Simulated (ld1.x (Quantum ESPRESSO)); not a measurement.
# Pseudopotential generation for terbium: TM, PBE

Aim: build the potential from the settings below, then test how well it stands in for the atom: other configurations, scattering, ghost states and the plane-wave cutoff that it needs.

Program: ld1.x (Quantum ESPRESSO) 7.5. Reference atom: PBE, scalar-relativistic, spherical and spin-unpolarised. All values are calculated.

## (1) The atom and the settings

The settings as typed:

| Quantity | Value |
| --- | --- |
| element | terbium (Tb, Z = 65) |
| type | norm-conserving Troullier–Martins (Kleinman–Bylander form) |
| frozen core | [Xe] |
| valence charge | 11 |
| reference configuration | 4f8 5d1 6s2 6p0 |
| partial waves | 6s (bound): rc 3.45 bohr; 6p (bound, empty): rc 3.55 bohr; 5d (bound): rc 2.70 bohr; 4f (bound): rc 1.05 bohr |
| local potential | all-electron potential smoothed inside 2.20 bohr (lloc = -2) |
| core correction | a·sin(br)/r model core inside 1.05 bohr |

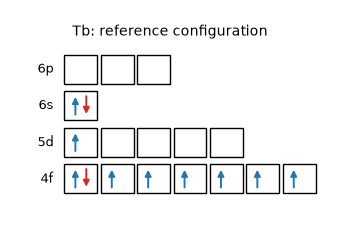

The outer shells as boxes. The arrows follow Hund's rule for the drawing; the calculation itself is spin-unpolarised.

The nodes and maxima of the atom's own shells, from an earlier all-electron run, set the scale for the radii.

All-electron outer shells of the reference configuration (PBE, scalar-relativistic, ld1.x):

```
shell  level (eV)  outermost node (bohr)  outermost maximum (bohr)
   5s      -51.27                   0.64                      1.18
   5p      -27.89                   0.69                      1.33
   4f       -8.97                      –                      0.55
   6s       -4.19                   1.57                      3.32
   5d       -2.42                   0.77                      1.94
   6p       -1.33                   1.89                      4.54
```

## (2) Generation

File Tb.in:

```
 &input
   title='Tb', zed=65., rel=1, dft='PBE', iswitch=3,
   config='[Xe] 4f8 5d1 6s2 6p0',
   nld=4, rlderiv=3.85, eminld=-3.0, emaxld=5.0, deld=0.02
 /
 &inputp
   pseudotype=2, tm=.true., lloc=-2, rcloc=2.20,
   nlcc=.true., rcore=1.05,
   file_pseudopw='Tb.UPF', file_wfcaegen='ae.wfc', file_wfcncgen='nc.wfc', file_beta='beta', file_chi='chi'
 /
4
6S  1  0   2.00   0.00  3.45  3.45  0.0
6P  2  1   0.00   0.00  3.55  3.55  0.0
5D  3  2   1.00   0.00  2.70  2.70  0.0
4F  4  3   8.00   0.00  1.05  1.05  0.0
 &test
   configts(1)='4f8 5d1 6s2 6p0'
 /
```

Started as:

```sh
$ ld1.x < Tb.in > Tb.out
```

Output in Tb.out (without the banner and most projector matrices):

```text
     Program LD1 v.7.5
     --------------------------- All-electron run ----------------------------

     Tb
     scalar relativistic calculation

     atomic number is 65.00
     dft =PBE   lsd =0 sic =0 latt =0  beta=0.20 tr2=1.0E-14
     Exchange-correlation= PBE
                           (   1   4   3   4   0   0   0)
     mesh =1263 r(mesh) =  99.54529 a.u. xmin = -7.00 dx = 0.01250
     1 Ry =  13.60569312 eV, c = 137.03599908

     n l     nl                  e(Ry)          e(Ha)          e(eV)
     1 0     1S 1( 2.00)     -3812.2776     -1906.1388    -51868.6793
     2 0     2S 1( 2.00)      -632.3798      -316.1899     -8603.9655
     2 1     2P 1( 6.00)      -561.9317      -280.9659     -7645.4709
     3 0     3S 1( 2.00)      -140.7124       -70.3562     -1914.4895
     3 1     3P 1( 6.00)      -118.9913       -59.4957     -1618.9595
     4 0     4S 1( 2.00)       -28.2963       -14.1482      -384.9911
     4 1     4P 1( 6.00)       -21.1363       -10.5682      -287.5742
     3 2     3D 1(10.00)       -90.7048       -45.3524     -1234.1010
     5 0     5S 1( 2.00)        -3.7685        -1.8843       -51.2737
     5 1     5P 1( 6.00)        -2.0498        -1.0249       -27.8887
     4 2     4D 1(10.00)       -11.3101        -5.6550      -153.8814
     4 3     4F 1( 8.00)        -0.6593        -0.3296        -8.9697
     5 2     5D 1( 1.00)        -0.1781        -0.0891        -2.4233
     6 0     6S 1( 2.00)        -0.3083        -0.1541        -4.1941
     6 1     6P 1( 0.00)        -0.0979        -0.0489        -1.3320

     final scf error:  6.3E-15 reached in  30 iterations

     Etot =  -23417.588581 Ry,  -11708.794291 Ha, -318612.523920 eV

     Ekin =   25206.967748 Ry,   12603.483874 Ha,  342958.267744 eV
     Encl =  -57202.371831 Ry,  -28601.185916 Ha, -778277.917042 eV
     Eh   =    9088.829806 Ry,    4544.414903 Ha,  123659.829193 eV
     Exc  =    -511.014305 Ry,    -255.507153 Ha,   -6952.703815 eV

     normalization and overlap integrals

     s(1S/1S) =  1.000000  <r> =   0.0215  <r2> =    0.0006  r(max) =   0.0136
     s(2S/2S) =  1.000000  <r> =   0.0915  <r2> =    0.0099  r(max) =   0.0772
     s(2P/2P) =  1.000000  <r> =   0.0809  <r2> =    0.0080  r(max) =   0.0632
     s(3S/3S) =  1.000000  <r> =   0.2394  <r2> =    0.0655  r(max) =   0.2205
     s(3P/3P) =  1.000000  <r> =   0.2381  <r2> =    0.0657  r(max) =   0.2150
     s(4S/4S) =  1.000000  <r> =   0.5408  <r2> =    0.3301  r(max) =   0.5031
     s(4P/4P) =  1.000000  <r> =   0.5726  <r2> =    0.3729  r(max) =   0.5289
     s(3D/3D) =  1.000000  <r> =   0.2165  <r2> =    0.0551  r(max) =   0.1761
     s(5S/5S) =  1.000000  <r> =   1.3068  <r2> =    1.9213  r(max) =   1.1772
     s(5P/5P) =  1.000000  <r> =   1.5341  <r2> =    2.6766  r(max) =   1.3339
     s(4D/4D) =  1.000000  <r> =   0.6214  <r2> =    0.4479  r(max) =   0.5491
     s(4F/4F) =  1.000000  <r> =   0.8408  <r2> =    0.9337  r(max) =   0.5491
     s(5D/5D) =  1.000000  <r> =   2.8486  <r2> =   10.1273  r(max) =   1.9408
     s(6S/6S) =  1.000000  <r> =   3.9380  <r2> =   17.6463  r(max) =   3.3222
     s(6P/6P) =  1.000000  <r> =   5.6020  <r2> =   36.3090  r(max) =   4.5408

     ------------------------ End of All-electron run ------------------------

     --------------------- Generating NC pseudopotential ---------------------

      Generating local potential from pseudized AE potential:
      Matching radius rcloc =   2.2000
      Enforcing V''(0)=0 (lloc=-2)

      Local pseudo, rcloc= 2.227 Estimated cut-off energy=     6.51 Ry

      Computing core charge for nlcc:

       r > 1.05 : true rho core
       r < 1.05 : rho core = a sin(br)/r    a=  12.57  b=   2.19

      Integrated core pseudo-charge :  13.17

      Wfc   6S  rcut= 3.492  Using Troullier-Martins method

      Wfc   6P  rcut= 3.581  Using Troullier-Martins method

      Wfc   5D  rcut= 2.720  Using Troullier-Martins method

      Wfc   4F  rcut= 1.052  Using Troullier-Martins method

     ------------------- End of pseudopotential generation -------------------

     [... the all-electron block is printed once more ...]


     Computing logarithmic derivative in   3.83582
     Computing logarithmic derivative in   3.83582
     Computing the partial wave expansion
     R is outside the sphere for l=    0 j= 0.00
     R is outside the sphere for l=    1 j= 0.00
     R is outside the sphere for l=    2 j= 0.00
     R is outside the sphere for l=    3 j= 0.00

     ---------------------- Testing the pseudopotential ----------------------

     Tb
     scalar relativistic calculation

     atomic number is 65.00   valence charge is 11.00
     dft =PBE   lsd =0 sic =0 latt =0  beta=0.20 tr2=1.0E-14
     mesh =1263 r(mesh) =  99.54529 xmin = -7.00 dx = 0.01250

     n l     nl             e AE (Ry)        e PS (Ry)    De AE-PS (Ry)
     4 3     4F   1( 8.00)       -0.65926       -0.65922       -0.00004
     3 2     5D   1( 1.00)       -0.17811       -0.17811       -0.00000
     1 0     6S   1( 2.00)       -0.30826       -0.30826        0.00000
     2 1     6P   1( 0.00)       -0.09790       -0.09790       -0.00000

     eps = 5.5E-15  iter =  9

     Etot =  -23417.588581 Ry,  -11708.794291 Ha, -318612.523920 eV
     Etotps =  -109.487743 Ry,     -54.743872 Ha,   -1489.656637 eV

     Ekin =     279.158413 Ry,     139.579207 Ha,    3798.143703 eV
     Encl =    -190.092256 Ry,     -95.046128 Ha,   -2586.336902 eV
     Ehrt =      87.818684 Ry,      43.909342 Ha,    1194.834064 eV
     Ecxc =     -39.425091 Ry,     -19.712546 Ha,    -536.405690 eV
     (Ecc =     -17.941689 Ry,      -8.970845 Ha,    -244.109119 eV)
     Epseu=    -246.947493 Ry,    -123.473747 Ha,   -3359.891812 eV

     ---------------------- End of pseudopotential test ----------------------
```

It took 3.5 s on 1 thread of Neoverse-V2, shared host. (Generation and the later configuration tests together.)

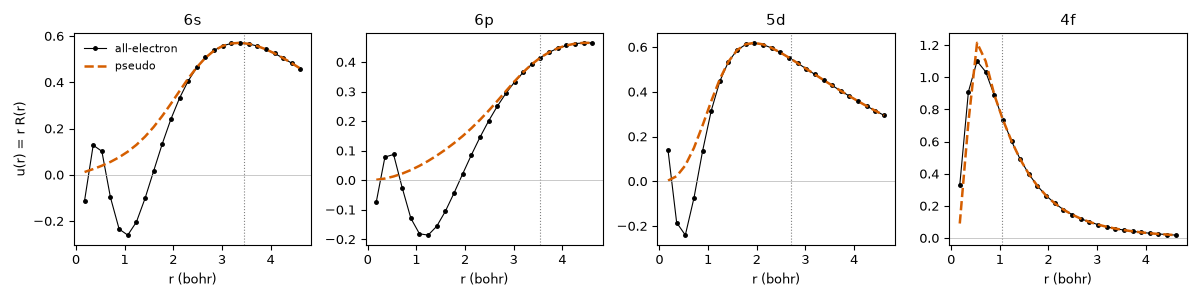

Bound waves of the atom and their pseudo partners (6s, 6p, 5d, 4f), with the matching radii dotted. The curves join 26 sampled radii, too few to resolve the innermost nodes.

(Part 1 of 2 ends here.)
